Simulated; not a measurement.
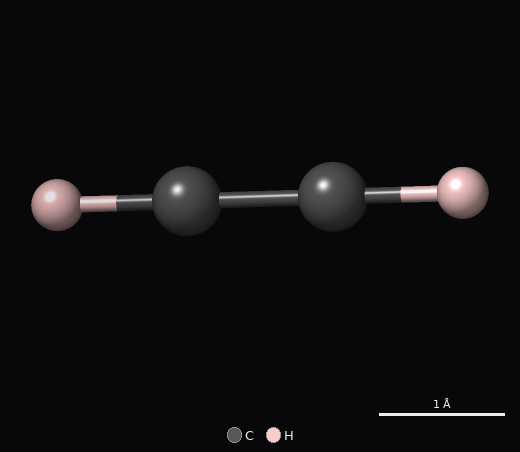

Rendered structure (ball-and-stick style). Every bond is drawn as one stick, whatever its order.

The computed structure is the end point of a PBE0-D4/def2-TZVP optimisation.

Describe the molecule.

Formula C₂H₂. This geometry has D∞h symmetry. All atoms lie on one line. Coordination: 2 C linear.

Run time: the PBE0-D4/def2-TZVP relaxation behind this (4 atoms in its input) needed 2.5 s on 4 threads of AMD EPYC 7R43. The host was shared, so the time is rough. The program was a development build.
